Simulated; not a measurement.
CH₉FO₂Si₃: geometry relaxation (part 2 of 2)

CH₉FO₂Si₃; RKS PBE0-D4/def2-TZVP.

Geometry of the input (Å):
```
Si 0.2199  1.0750  0.2796
O  -0.7114  2.3382  -0.1046
Si -2.1091  2.8578  -0.7880
O  -0.6664  -0.2345  0.5772
Si -1.7017  -1.4370  0.1511
C  1.3437  1.4668  1.6738
F  1.1116  0.7534  -1.0237
H  -1.8453  3.3096  -2.1761
H  -3.1039  1.7533  -0.8059
H  -2.6305  3.9877  0.0180
H  -2.9730  -1.2153  0.8875
H  -1.1256  -2.7404  0.5555
H  -1.9690  -1.4050  -1.3066
H  1.9629  2.3354  1.4412
H  1.9990  0.6193  1.8853
H  0.7687  1.6874  2.5756
```

Trajectory as extended XYZ (Å, eV, eV/Å), 10 frames, from step=1 to step=10
```
16
Properties=species:S:1:pos:R:3:forces:R:3 step=1 energy=-31621.02364
Si    0.2199    1.0750    0.2796    0.5297  -0.0409  -0.6272
O    -0.7114    2.3382   -0.1046   -0.1639   0.0796   0.0326
Si   -2.1091    2.8578   -0.7880    0.1083  -0.0235   0.0290
O    -0.6664   -0.2345    0.5772   -0.2048  -0.2939   0.0268
Si   -1.7017   -1.4370    0.1511   -0.0097   0.2871   0.2057
C     1.3437    1.4668    1.6738   -0.0512   0.0049   0.0853
F     1.1116    0.7534   -1.0237   -0.2526   0.0777   0.3727
H    -1.8453    3.3096   -2.1761   -0.0134   0.0016   0.0002
H    -3.1039    1.7533   -0.8059   -0.0140  -0.0027  -0.0019
H    -2.6305    3.9877    0.0180   -0.0132   0.0008  -0.0020
H    -2.9730   -1.2153    0.8875   -0.0045  -0.0449  -0.0361
H    -1.1256   -2.7404    0.5555    0.0429  -0.0238  -0.0445
H    -1.9690   -1.4050   -1.3066    0.0368  -0.0309  -0.0449
H     1.9629    2.3354    1.4412   -0.0074  -0.0094  -0.0118
H     1.9990    0.6193    1.8853    0.0014   0.0103  -0.0066
H     0.7687    1.6874    2.5756    0.0154   0.0081   0.0226
16
Properties=species:S:1:pos:R:3:forces:R:3 step=2 energy=-31621.03119
Si    0.2275    1.0723    0.2711    0.3421  -0.0234  -0.3998
O    -0.7065    2.3366   -0.1073   -0.1225   0.0628   0.0140
Si   -2.1057    2.8557   -0.7857    0.0641  -0.0194   0.0119
O    -0.6658   -0.2330    0.5785   -0.1722  -0.1917   0.0446
Si   -1.7099   -1.4271    0.1604    0.0861   0.1230   0.0335
C     1.3411    1.4671    1.6743   -0.0219  -0.0005   0.0388
F     1.1132    0.7467   -1.0284   -0.1742   0.0583   0.2789
H    -1.8485    3.3099   -2.1743   -0.0063   0.0030  -0.0009
H    -3.1017    1.7517   -0.8040   -0.0032  -0.0046   0.0012
H    -2.6307    3.9832    0.0216   -0.0004   0.0003   0.0021
H    -2.9861   -1.2169    0.8898    0.0093  -0.0177  -0.0160
H    -1.1207   -2.7331    0.5417   -0.0019  -0.0083   0.0189
H    -1.9594   -1.4080   -1.3024   -0.0157   0.0127  -0.0150
H     1.9597    2.3356    1.4405    0.0071   0.0018  -0.0026
H     1.9981    0.6218    1.8886    0.0090   0.0044  -0.0001
H     0.7654    1.6893    2.5755    0.0007  -0.0008  -0.0094
16
Properties=species:S:1:pos:R:3:forces:R:3 step=3 energy=-31621.03489
Si    0.2348    1.0700    0.2637    0.0415   0.0155  -0.0418
O    -0.7041    2.3348   -0.1095   -0.0331   0.0022   0.0213
Si   -2.1036    2.8518   -0.7844    0.0050  -0.0025  -0.0014
O    -0.6642   -0.2346    0.5780   -0.0422  -0.0171   0.0437
Si   -1.7107   -1.4212    0.1612    0.0381   0.0009  -0.0291
C     1.3406    1.4674    1.6736   -0.0032  -0.0026   0.0032
F     1.1142    0.7442   -1.0256    0.0114  -0.0082  -0.0016
H    -1.8520    3.3091   -2.1730   -0.0025   0.0008  -0.0026
H    -3.0990    1.7466   -0.8018    0.0026  -0.0015  -0.0007
H    -2.6298    3.9774    0.0251    0.0014   0.0002   0.0014
H    -2.9888   -1.2184    0.8865   -0.0060   0.0064   0.0060
H    -1.1234   -2.7289    0.5442   -0.0105   0.0000   0.0005
H    -1.9626   -1.3983   -1.3027   -0.0062   0.0021   0.0057
H     1.9583    2.3371    1.4415    0.0042   0.0052   0.0027
H     2.0003    0.6252    1.8917    0.0027   0.0007   0.0029
H     0.7599    1.6894    2.5715   -0.0032  -0.0022  -0.0101
16
Properties=species:S:1:pos:R:3:forces:R:3 step=4 energy=-31621.03519
Si    0.2377    1.0694    0.2621    0.0009   0.0065  -0.0136
O    -0.7036    2.3336   -0.1094   -0.0068  -0.0113   0.0174
Si   -2.1037    2.8490   -0.7835   -0.0025   0.0022  -0.0066
O    -0.6633   -0.2346    0.5789   -0.0027   0.0144   0.0335
Si   -1.7106   -1.4188    0.1602    0.0070  -0.0097  -0.0227
C     1.3414    1.4682    1.6734    0.0044  -0.0016  -0.0056
F     1.1170    0.7423   -1.0265    0.0104  -0.0071  -0.0082
H    -1.8541    3.3071   -2.1723   -0.0012   0.0003  -0.0008
H    -3.0978    1.7427   -0.8011    0.0019  -0.0009   0.0007
H    -2.6300    3.9742    0.0268    0.0001  -0.0013   0.0007
H    -2.9890   -1.2144    0.8856   -0.0009   0.0052   0.0036
H    -1.1275   -2.7284    0.5427   -0.0055  -0.0006  -0.0016
H    -1.9644   -1.3941   -1.3032   -0.0010   0.0019   0.0023
H     1.9587    2.3389    1.4431    0.0001   0.0016   0.0023
H     2.0019    0.6271    1.8940   -0.0003   0.0012   0.0016
H     0.7573    1.6895    2.5690   -0.0038  -0.0008  -0.0031
16
Properties=species:S:1:pos:R:3:forces:R:3 step=5 energy=-31621.03543
Si    0.2417    1.0683    0.2612   -0.0217  -0.0019   0.0078
O    -0.7029    2.3304   -0.1086    0.0064  -0.0026  -0.0002
Si   -2.1042    2.8432   -0.7825   -0.0026   0.0031  -0.0016
O    -0.6618   -0.2336    0.5824    0.0197   0.0094   0.0215
Si   -1.7115   -1.4138    0.1583   -0.0142  -0.0067  -0.0075
C     1.3437    1.4697    1.6730    0.0069   0.0011  -0.0084
F     1.1202    0.7379   -1.0268    0.0055  -0.0027  -0.0110
H    -1.8571    3.3025   -2.1715    0.0004  -0.0011   0.0015
H    -3.0960    1.7349   -0.7993    0.0012  -0.0012  -0.0007
H    -2.6318    3.9668    0.0291   -0.0009  -0.0005  -0.0011
H    -2.9894   -1.2056    0.8842    0.0027   0.0004  -0.0022
H    -1.1351   -2.7270    0.5379   -0.0001  -0.0006  -0.0023
H    -1.9654   -1.3845   -1.3050    0.0028   0.0034  -0.0005
H     1.9598    2.3418    1.4449   -0.0029  -0.0023   0.0008
H     2.0050    0.6302    1.8973   -0.0022   0.0014  -0.0004
H     0.7547    1.6904    2.5655   -0.0008   0.0008   0.0044
16
Properties=species:S:1:pos:R:3:forces:R:3 step=6 energy=-31621.03597
Si    0.2281    1.0589    0.2820    0.0350   0.0282   0.0389
O    -0.7298    2.3141   -0.0746   -0.0063   0.0032  -0.0252
Si   -2.1099    2.8395   -0.7820   -0.0109   0.0000   0.0095
O    -0.6606   -0.2475    0.6272    0.0051  -0.0113  -0.0162
Si   -1.7093   -1.4131    0.1560   -0.0165  -0.0211   0.0082
C     1.3544    1.4758    1.6699   -0.0009   0.0009   0.0010
F     1.0932    0.7304   -1.0167   -0.0328  -0.0093  -0.0062
H    -1.8291    3.2899   -2.1674    0.0036  -0.0014   0.0000
H    -3.1144    1.7425   -0.8154    0.0085   0.0014  -0.0004
H    -2.6423    3.9723    0.0140    0.0042  -0.0052  -0.0043
H    -2.9984   -1.2155    0.8647    0.0018   0.0011  -0.0003
H    -1.1455   -2.7381    0.5142   -0.0003   0.0066  -0.0026
H    -1.9396   -1.3498   -1.3101    0.0078   0.0096  -0.0020
H     1.9721    2.3385    1.4124    0.0040   0.0049   0.0036
H     2.0145    0.6358    1.8952    0.0013  -0.0009   0.0032
H     0.7866    1.7182    2.5706   -0.0036  -0.0067  -0.0072
16
Properties=species:S:1:pos:R:3:forces:R:3 step=7 energy=-31621.03630
Si    0.2284    1.0584    0.2857   -0.0117   0.0017   0.0147
O    -0.7334    2.3111   -0.0707    0.0144   0.0033  -0.0046
Si   -2.1121    2.8345   -0.7817    0.0091  -0.0032  -0.0025
O    -0.6597   -0.2483    0.6356    0.0126  -0.0060  -0.0002
Si   -1.7107   -1.4094    0.1559    0.0056   0.0128  -0.0012
C     1.3590    1.4772    1.6696   -0.0012   0.0044  -0.0033
F     1.0830    0.7257   -1.0188   -0.0100  -0.0030  -0.0038
H    -1.8262    3.2829   -2.1669   -0.0026   0.0004   0.0010
H    -3.1135    1.7352   -0.8177   -0.0008   0.0044   0.0027
H    -2.6453    3.9685    0.0114   -0.0051  -0.0045  -0.0022
H    -3.0010   -1.2112    0.8621    0.0017  -0.0042  -0.0025
H    -1.1501   -2.7372    0.5075   -0.0040   0.0020  -0.0022
H    -1.9333   -1.3326   -1.3111   -0.0016  -0.0029   0.0040
H     1.9761    2.3409    1.4132   -0.0058  -0.0029   0.0026
H     2.0195    0.6378    1.8963   -0.0016  -0.0010  -0.0020
H     0.7893    1.7182    2.5695    0.0009  -0.0013  -0.0004
16
Properties=species:S:1:pos:R:3:forces:R:3 step=8 energy=-31621.03649
Si    0.2279    1.0598    0.2892   -0.0086   0.0030  -0.0005
O    -0.7261    2.3175   -0.0714    0.0033  -0.0011  -0.0007
Si   -2.1092    2.8289   -0.7833    0.0001   0.0001  -0.0009
O    -0.6652   -0.2421    0.6448    0.0054   0.0022   0.0009
Si   -1.7139   -1.4015    0.1560    0.0008   0.0006   0.0008
C     1.3619    1.4774    1.6701    0.0011  -0.0007  -0.0013
F     1.0759    0.7171   -1.0171    0.0008  -0.0007   0.0005
H    -1.8277    3.2785   -2.1689    0.0000  -0.0001   0.0008
H    -3.1017    1.7217   -0.8174   -0.0020  -0.0007  -0.0003
H    -2.6538    3.9583    0.0084   -0.0011   0.0002  -0.0003
H    -3.0065   -1.2083    0.8590   -0.0016  -0.0001   0.0000
H    -1.1544   -2.7308    0.5031    0.0001  -0.0009  -0.0003
H    -1.9325   -1.3196   -1.3111   -0.0004   0.0014  -0.0005
H     1.9691    2.3494    1.4189   -0.0001  -0.0011  -0.0007
H     2.0310    0.6416    1.8841    0.0021   0.0004   0.0041
H     0.7952    1.7041    2.5756    0.0000  -0.0025  -0.0019
16
Properties=species:S:1:pos:R:3:forces:R:3 step=9 energy=-31621.03651
Si    0.2284    1.0591    0.2899    0.0078  -0.0064   0.0000
O    -0.7258    2.3161   -0.0723   -0.0004   0.0008   0.0002
Si   -2.1096    2.8268   -0.7835   -0.0003   0.0004  -0.0005
O    -0.6636   -0.2430    0.6473   -0.0011   0.0005   0.0006
Si   -1.7144   -1.3995    0.1556    0.0006  -0.0002   0.0000
C     1.3628    1.4777    1.6703   -0.0029   0.0027   0.0010
F     1.0767    0.7149   -1.0158   -0.0017   0.0013  -0.0010
H    -1.8289    3.2758   -2.1694    0.0002  -0.0002   0.0000
H    -3.1022    1.7195   -0.8166    0.0003  -0.0005   0.0002
H    -2.6543    3.9564    0.0078    0.0001  -0.0004   0.0002
H    -3.0065   -1.2069    0.8597   -0.0001  -0.0001  -0.0001
H    -1.1563   -2.7306    0.4982   -0.0005   0.0003  -0.0004
H    -1.9335   -1.3125   -1.3111   -0.0006   0.0006   0.0003
H     1.9692    2.3500    1.4184    0.0003   0.0008   0.0007
H     2.0329    0.6432    1.8866   -0.0025  -0.0007  -0.0028
H     0.7951    1.7048    2.5749    0.0009   0.0012   0.0017
16
Properties=species:S:1:pos:R:3:forces:R:3 step=10 energy=-31621.03651
Si    0.2289    1.0584    0.2910    0.0030  -0.0022   0.0022
O    -0.7258    2.3150   -0.0715   -0.0022   0.0026  -0.0019
Si   -2.1097    2.8244   -0.7836    0.0017  -0.0007   0.0003
O    -0.6632   -0.2432    0.6505   -0.0001  -0.0024  -0.0001
Si   -1.7150   -1.3975    0.1553   -0.0019   0.0018  -0.0016
C     1.3637    1.4786    1.6705   -0.0007  -0.0001   0.0000
F     1.0758    0.7130   -1.0153   -0.0010   0.0011   0.0015
H    -1.8283    3.2732   -2.1694   -0.0006   0.0003  -0.0003
H    -3.1013    1.7162   -0.8169    0.0003   0.0003   0.0002
H    -2.6556    3.9538    0.0072   -0.0001  -0.0004  -0.0002
H    -3.0073   -1.2056    0.8592    0.0015  -0.0005   0.0014
H    -1.1584   -2.7302    0.4941   -0.0005   0.0010  -0.0005
H    -1.9341   -1.3055   -1.3111    0.0007  -0.0011   0.0002
H     1.9695    2.3512    1.4181    0.0006  -0.0001  -0.0003
H     2.0341    0.6443    1.8863   -0.0001   0.0001  -0.0011
H     0.7967    1.7056    2.5756   -0.0006   0.0006   0.0003
```

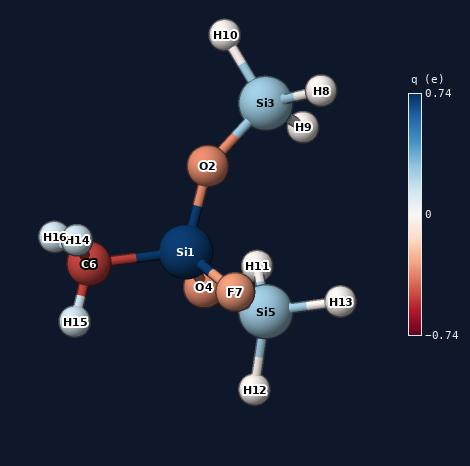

Mulliken charges, as the colour of each atom (ball-and-stick view, seen at a tilt; atoms are numbered from 1 in the order of the input). By element: Si +0.26 to +0.70, O −0.35 to −0.34, C −0.50, F −0.31 and H −0.03 to +0.15 e.

The PBE0-D4/def2-TZVP relaxation behind this (16 atoms in its input) needed 26 s on one NVIDIA H100 GPU, with 5 threads of AMD EPYC 7R13. Command: `dft run in.yaml --threads 5 --pin off --events-out ev --progress --plain --max-ram 66560MiB --backend cuda --devices 0, --max-vram 37GiB`. The host and GPU were shared with other jobs. The program was a development build.
